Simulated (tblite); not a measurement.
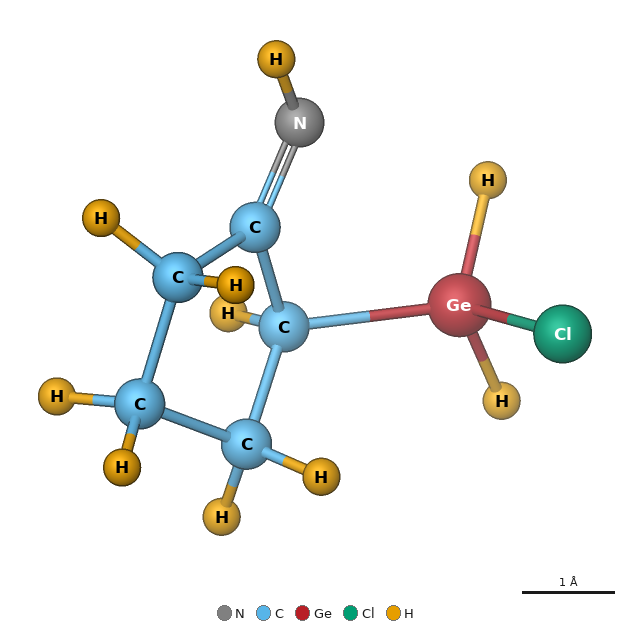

Depth is shown by fading: the farther an atom, the more it takes the colour of the background. Computed geometry: GFN2-xTB optimisation. A GFN2-xTB frequency run at this geometry shows a minimum. Masses are those of the most abundant isotopes; constants are for the rigid equilibrium geometry.

Q: Classify the rotor and give the rotational constants (cm⁻¹).

A: An asymmetric top (C1): A = 0.0641, B = 0.0272, C = 0.0266 cm⁻¹. Ray's parameter κ is −0.97, close to the prolate limit.

Time and hardware: the GFN2-xTB harmonic vibrations run behind this (18 atoms in its input) took 1.3 s of wall time on one thread of Arm Neoverse N1, with a peak memory of 0.18 GiB. The host was shared with other jobs.
